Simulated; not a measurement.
# 2H-MoOS under Nb2NS2 MXene, AA': dipole of the cell against applied field, fitted and tested on a withheld row

System: 2H-MoOS under Nb2NS2 MXene, AA', 3 S, 1 Mo, 1 O, 2 Nb and 1 N in the cell. Cell as run: a = 3.121, b = 3.121, c = 28.906 Å, angles 90.0, 90.0, 120.0°, 8 atoms. From the study “Stack of 2H-MoOS under Nb2NS2 MXene, upper layer turned by 180° in a perpendicular field”.

Method: plane-wave DFT, LDA, built-in PAW; response to a field along the normal, atoms held. The program's warnings: xc potential rough in thin density. There is no gap over 0.03 eV, with or without the field. The first relaxation ran with spin and lost its moment, and the later runs have none; other magnetic states were not tried. Spin-orbit coupling is left out, which matters for the bands of elements this heavy.

Computed values, one withheld:

| applied field (V/Å) | dipole of the cell (e·Å) |
| --- | --- |
| -0.3 | -0.2114 |
| -0.1 | ? |
| 0 | -0.0329 |
| 0.1 | 0.0267 |
| 0.5 | 0.2657 |

**Question.** Choose a law, fit it, and give the withheld dipole of the cell (applied field = -0.1 V/Å).

**Law.** In a weak field the induced dipole is proportional to the field, so the points should lie on a straight line whose intercept is the permanent dipole. In symbols, p = c0 + c1 F, with dipole of the cell in e·Å.

**Fit.** Least squares on 4 rows: the means are 0.075 for F and 0.012025 for the value; the sums about the means are Sxx = 0.3275 and Sxy = 0.195332. So c1 = Sxy/Sxx = 0.596435 and c0 = 0.012025 − c1 × 0.075 = -0.032708.

| applied field (V/Å) | computed | fit | computed − fit |
| --- | --- | --- | --- |
| -0.3 | -0.2114 | -0.21164 | 0.00024 |
| 0 | -0.0329 | -0.03271 | -0.00019 |
| 0.1 | 0.0267 | 0.02694 | -0.00024 |
| 0.5 | 0.2657 | 0.26551 | 0.00019 |

The slope, 0.596 e Å²/V, is the response of the cell; times 14.40 eV Å it is a polarisability volume α of 8.59 Å³. Over the cell's area of 8.437 Å², 4πα/A = 12.8 Å, which in a slab model is d (1 − 1/ε).

**Prediction.** At applied field = -0.1 V/Å the law predicts -0.09235 e·Å. The computed value is -0.0925 e·Å, 0.00015 below the prediction (0.2 % of it). The row lies between fitted rows, so this is an interpolation. The miss is smaller than the rms residual of the fit, 0.00022.

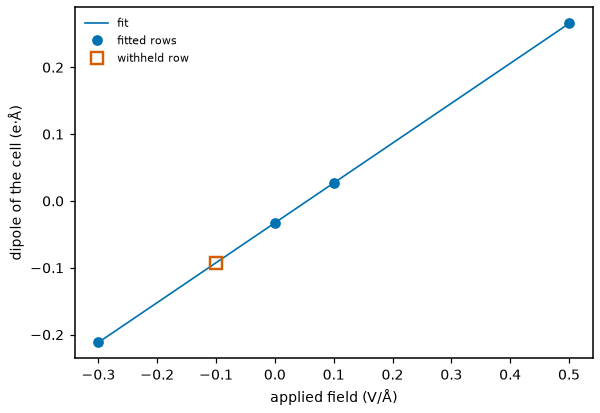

The rows, the fitted law and the withheld row.

Measured cost of this study's runs, whether or not they are used above (LDA, Nb2MoS3NO, 8 atoms, k-mesh 18×18×1, cutoff 420 eV), all on 4 threads of Intel Xeon Platinum 8488C (Sapphire Rapids), shared host:

| run | runs | wall time |
| --- | --- | --- |
| SCF, bands and DOS | 2 | 26 to 28 s each |
| SCF and bands | 3 | 18 to 21 s each |

[Hosts, paths, dates, database ids (printed as entryN), source tags and the programs' standing remarks are cut or masked in the printed files.]

[Maps of the electrostatic potential energy from the program leave out the sawtooth potential of an applied field or a dipole correction, so their vacuum need not be flat; planar profiles and work functions include it.]
